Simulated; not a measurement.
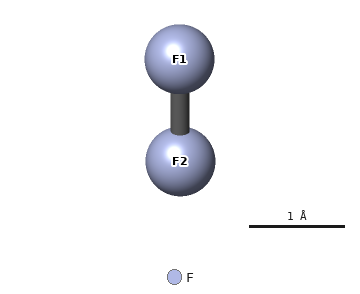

Fig. 1: The starting structure (ball-and-stick view, seen at an oblique angle; atoms are numbered from 1 in the order of the input).

Run report: F₂, geometry relaxation

- system: F₂
- method: RKS r2SCAN-D4/def2-SVPD

Figures and captions count atoms from 1; the log counts them from 0 in places.

Input:
```yaml
crystal:
  periodic: [false, false, false]
  atoms:
    - { symbol: F, position_ang: [0.0, 0.0, 0.0] }
    - { symbol: F, position_ang: [1.2, 0.0, 0.0] }
basis:
  gaussian: { orbitals: def2-SVPD }
hamiltonian:
  xc: r2scan
  dispersion: d4
output:
  forces: true
relax:
  f_tol: 0.003
  max_steps: 120
```

Launched with:
```bash
dft run input.yaml --threads 1 --pin off --max-ram 2560MiB --backend cpu --events-out ev --progress --plain --runs-dir out
```

Log:
```
The last accepted step is kept in [file] (removed where the run ends without a failure and the disk answers)
Engine: dft, aarch64-unknown-linux-gnu
Functional definition: r2SCAN
  parameter k0 = 0.174
  parameter k1 = 0.065
  parameter a1 = 4.9479
  exchange = r2scan_x(k0 = k0, k1 = k1, a1 = a1)
  correlation = r2scan_c
370 factors; their error is unknown
mean field evaluation 1: about -5421.0888 eV, gradient 1.7e1 eV
mean field evaluation 2: about -5421.3308 eV, gradient 9.8e0 eV
mean field evaluation 4: about -5421.4627 eV, gradient 3.0e-1 eV
mean field evaluation 8: about -5421.4363 eV, gradient 8.1e-4 eV
mean field -5421.43632725 eV, -199.2341102448 hartree, gradient 6.3e-7 eV, S^2 0.000000; 0 other end points of the search recorded, 0 dependent functions left out
the calculation of the forces begins
reference -5421.43633813 eV, -199.2341106446 hartree; 9, 9 occupied and 37, 37 virtual orbitals, 370 factors
relax step   1: F+E_penalty+E_count = -5421.43754723 eV  Δ(F+E_penalty+E_count) = +0.000e0 eV  max|allowed force component| = 1.378e1 eV/Å  Δτ_max = 0.0000 Å  (24 SCF iters, accepted)
these checks for a lower state are left out or cut short: starts, cluster_reference, orbital_swaps, neighbouring_geometries, increment
370 factors; their error is unknown
mean field evaluation 16: about -5422.4927 eV, gradient 2.4e-1 eV
mean field -5422.46554274 eV, -199.2719332167 hartree, gradient 2.6e-5 eV, S^2 0.000000; 0 other end points of the search recorded, 0 dependent functions left out
the calculation of the forces begins
reference -5422.46555365 eV, -199.2719336175 hartree; 9, 9 occupied and 37, 37 virtual orbitals, 370 factors
relax step   2: F+E_penalty+E_count = -5422.46676222 eV  Δ(F+E_penalty+E_count) = -1.029e0 eV  max|allowed force component| = 3.082e0 eV/Å  Δτ_max = 0.0662 Å  (30 SCF iters, accepted)
these checks for a lower state are left out or cut short: starts, cluster_reference, orbital_swaps, neighbouring_geometries, increment
370 factors; their error is unknown
mean field -5422.55447570 eV, -199.2752014427 hartree, gradient 2.1e-5 eV, S^2 0.000000; 0 other end points of the search recorded, 0 dependent functions left out
the calculation of the forces begins
reference -5422.55448661 eV, -199.2752018433 hartree; 9, 9 occupied and 37, 37 virtual orbitals, 370 factors
relax step   3: F+E_penalty+E_count = -5422.55569495 eV  Δ(F+E_penalty+E_count) = -8.893e-2 eV  max|allowed force component| = 8.984e-1 eV/Å  Δτ_max = 0.0229 Å  (26 SCF iters, accepted)
these checks for a lower state are left out or cut short: starts, cluster_reference, orbital_swaps, neighbouring_geometries, increment
370 factors; their error is unknown
mean field evaluation 32: about -5422.5812 eV, gradient 1.9e0 eV
mean field -5422.56457831 eV, -199.2755727066 hartree, gradient 1.7e-5 eV, S^2 0.000000; 0 other end points of the search recorded, 0 dependent functions left out
the calculation of the forces begins
reference -5422.56458921 eV, -199.2755731072 hartree; 9, 9 occupied and 37, 37 virtual orbitals, 370 factors
relax step   4: F+E_penalty+E_count = -5422.56579742 eV  Δ(F+E_penalty+E_count) = -1.010e-2 eV  max|allowed force component| = 5.932e-2 eV/Å  Δτ_max = 0.0124 Å  (26 SCF iters, accepted)
these checks for a lower state are left out or cut short: starts, cluster_reference, orbital_swaps, neighbouring_geometries, increment
370 factors; their error is unknown
mean field -5422.56444037 eV, -199.2755676374 hartree, gradient 1.7e-5 eV, S^2 0.000000; 0 other end points of the search recorded, 0 dependent functions left out
the calculation of the forces begins
reference -5422.56445127 eV, -199.2755680380 hartree; 9, 9 occupied and 37, 37 virtual orbitals, 370 factors
relax step   5: F+E_penalty+E_count = -5422.56565951 eV  Δ(F+E_penalty+E_count) = +1.379e-4 eV  max|allowed force component| = 1.170e-1 eV/Å  Δτ_max = 0.0024 Å  (25 SCF iters, rejected (line search))
these checks for a lower state are left out or cut short: starts, cluster_reference, orbital_swaps, neighbouring_geometries, increment
370 factors; their error is unknown
mean field -5422.56462726 eV, -199.2755745054 hartree, gradient 1.7e-5 eV, S^2 0.000000; 0 other end points of the search recorded, 0 dependent functions left out
the calculation of the forces begins
reference -5422.56463816 eV, -199.2755749060 hartree; 9, 9 occupied and 37, 37 virtual orbitals, 370 factors
relax step   6: F+E_penalty+E_count = -5422.56584638 eV  Δ(F+E_penalty+E_count) = -4.896e-5 eV  max|allowed force component| = 5.141e-5 eV/Å  Δτ_max = 0.0008 Å  (26 SCF iters, accepted)
370 factors; their error is unknown
mean field evaluation 64: about -5422.5646 eV, gradient 9.1e-3 eV
```

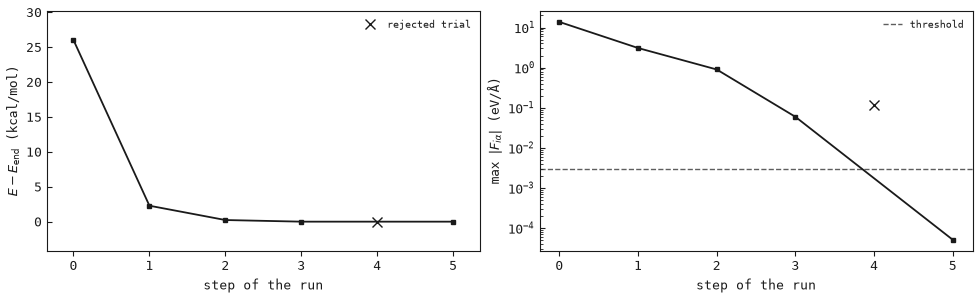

Fig. 2: Progress of the relaxation, step by step (the first geometry is step 0 here and step 1 in the log).

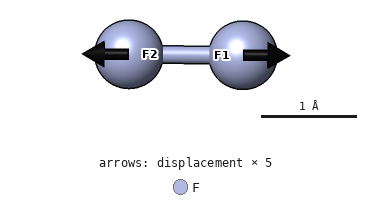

Fig. 3: The starting structure with the displacements as black arrows, magnified 5 times (ball-and-stick view, seen at a tilt). The two geometries are laid on each other by the best rigid fit. The largest moves after the best rigid fit, 0.10 Å, are those of F1 and F2. Among the contacts that change: F1–F2 1.200 → 1.401 Å. Over 5 geometry steps the energy falls by 26.0 kcal/mol. Largest force component: 14 eV/Å at the start, under 0.0001 eV/Å at the end. The line search rejected the trial step at point 4 (counted from 0) and went back. (Atoms are counted from 1 in the order of the input.)

```
mean field -5422.56462726 eV, -199.2755745054 hartree, gradient 1.7e-5 eV, S^2 0.000000; 1 other end points of the search recorded, 0 dependent functions left out
the calculation of the forces begins
reference -5422.56463816 eV, -199.2755749060 hartree; 9, 9 occupied and 37, 37 virtual orbitals, 370 factors
Total energy: -5422.56585728 eV, -199.2756197079 hartree
Atom 0 at    -0.100692     0.000000    -0.000000 Å, force     0.000052     0.000000    -0.000000 eV/Å
Atom 1 at     1.300692    -0.000000     0.000000 Å, force    -0.000052    -0.000000    -0.000000 eV/Å
Dipole moment:     0.000000     0.000000    -0.000000 e Å
```

Trajectory as extended XYZ (Å, eV, eV/Å), 6 frames, from step=1 to step=6:
```
2
Properties=species:S:1:pos:R:3:forces:R:3 step=1 energy=-5421.43755
F     0.0000    0.0000    0.0000  -13.7817   0.0000   0.0000
F     1.2000    0.0000    0.0000   13.7817   0.0000   0.0000
2
Properties=species:S:1:pos:R:3:forces:R:3 step=2 energy=-5422.46676
F    -0.0662    0.0000    0.0000   -3.0823   0.0000   0.0000
F     1.2662    0.0000    0.0000    3.0823   0.0000   0.0000
2
Properties=species:S:1:pos:R:3:forces:R:3 step=3 energy=-5422.55570
F    -0.0891    0.0000    0.0000   -0.8984   0.0000   0.0000
F     1.2891    0.0000    0.0000    0.8984   0.0000   0.0000
2
Properties=species:S:1:pos:R:3:forces:R:3 step=4 energy=-5422.56580
F    -0.1015    0.0000    0.0000    0.0593   0.0000   0.0000
F     1.3015    0.0000    0.0000   -0.0593   0.0000   0.0000
2
Properties=species:S:1:pos:R:3:forces:R:3 step=5 energy=-5422.56566 accepted=F
F    -0.0991    0.0000    0.0000   -0.1170   0.0000   0.0000
F     1.2991    0.0000    0.0000    0.1170   0.0000   0.0000
2
Properties=species:S:1:pos:R:3:forces:R:3 step=6 energy=-5422.56585
F    -0.1007    0.0000    0.0000    0.0001   0.0000   0.0000
F     1.3007    0.0000    0.0000   -0.0001   0.0000   0.0000
```

Key numbers:

| quantity | value |
| --- | --- |
| outcome | converged |
| total energy | −5422.5659 eV |
| mean-field energy | −5422.5646 eV |
| largest force (length of the vector) at the end | under 0.001 eV/Å |
| hardware | 1 thread of Arm Neoverse V2, 24 GiB of memory available, shared host |
| wall time | 4.2 s |
| peak memory | 0.085 GiB |
